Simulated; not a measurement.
```sh
dft run in.yaml --threads 2 --pin off --events-out ev --progress --plain --max-ram 4352MiB
```

```yaml
crystal:
  periodic: [false, false, false]
  atoms:
    - {symbol: C, position_ang: [0.056039, 0.607464, -0.235993]}
    - {symbol: C, position_ang: [0.219698, -0.712753, 0.071711]}
    - {symbol: O, position_ang: [1.047563, -1.344841, 0.727995]}
    - {symbol: S, position_ang: [-1.167584, -1.779027, -0.756098]}
    - {symbol: H, position_ang: [-0.875682, -2.865022, -0.026979]}
    - {symbol: H, position_ang: [0.785114, 1.326640, 0.122281]}
    - {symbol: H, position_ang: [-0.792465, 0.949179, -0.812515]}
basis:
  gaussian: {orbitals: "def2-TZVPPD.json"}
total_charge: -1
hamiltonian: {xc: {name: B3LYP}, dispersion: d4}
```

Describe the molecule in this file.

Formula C2H3OS(-). This geometry has C1 symmetry. Coordination: 2 C trigonal planar; 1 S bent.

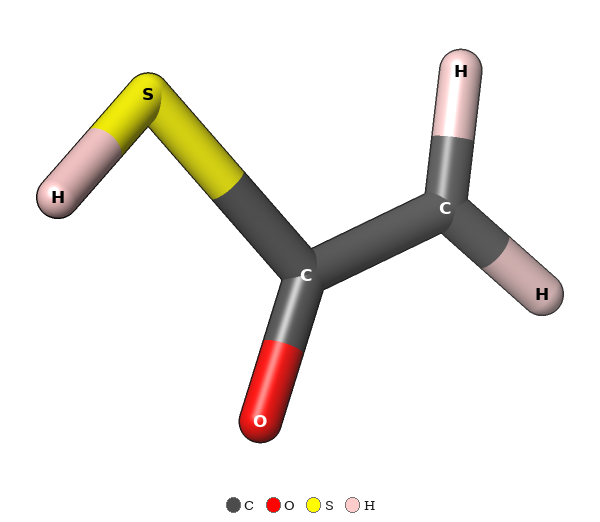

A run of the B3LYP-D4/def2-TZVPPD calculation behind this (7 atoms in its input) took 5.5 s of wall time on 2 threads of Intel Xeon Platinum 8259CL. The host was shared, and the program was a development build.
